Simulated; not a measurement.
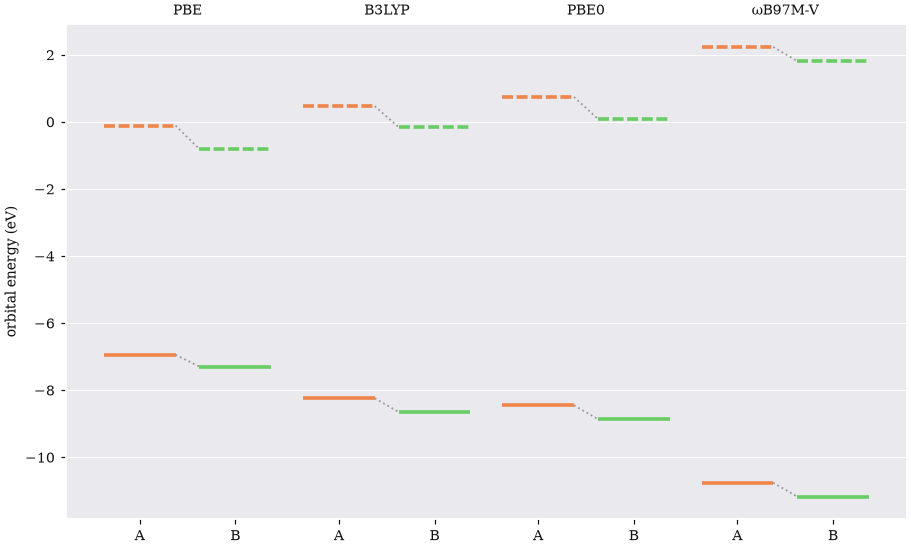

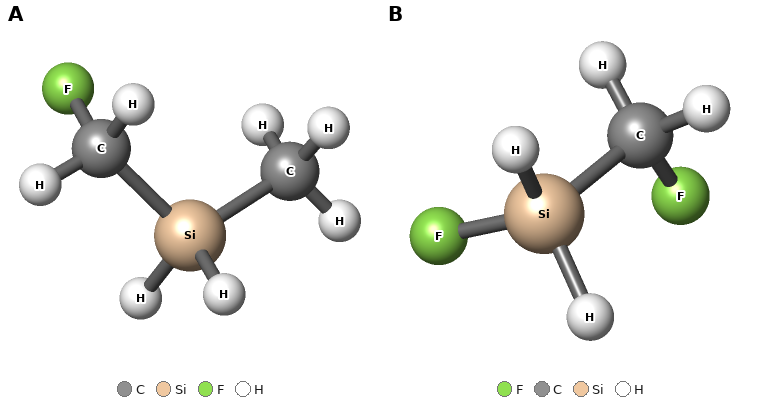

One change: A, C₂H₇FSi (SMILES C[SiH2]CF), becomes B, CH₄F₂Si (SMILES FC[SiH2]F). CH₃ on Si is replaced by F. HOMO (solid) and LUMO (dashed) computed in def2-TZVPP at PBE0-D4/def2-TZVP geometries, both minima by their frequencies, gas phase. Empty levels above zero depend strongly on the basis.

**What does the change do to HOMO and LUMO?**

PBE: the HOMO falls by 0.35 eV, the LUMO falls by 0.70 eV, and the separation goes from 6.83 to 6.48 eV. B3LYP: the HOMO falls by 0.41 eV, the LUMO falls by 0.63 eV, and the separation goes from 8.71 to 8.49 eV. PBE0: the HOMO falls by 0.41 eV, the LUMO falls by 0.65 eV, and the separation goes from 9.19 to 8.95 eV. ωB97M-V: the HOMO falls by 0.42 eV, the LUMO falls by 0.42 eV, and the separation goes from 12.99 to 12.99 eV.

**Do the functionals agree on the effect?**

They agree on the direction for both levels; the HOMO shift lies between −0.42 and −0.35 eV and the LUMO shift between −0.70 and −0.42 eV, while the separations themselves differ by up to 6.5 eV between functionals.

Note: one conformer of each flexible molecule.
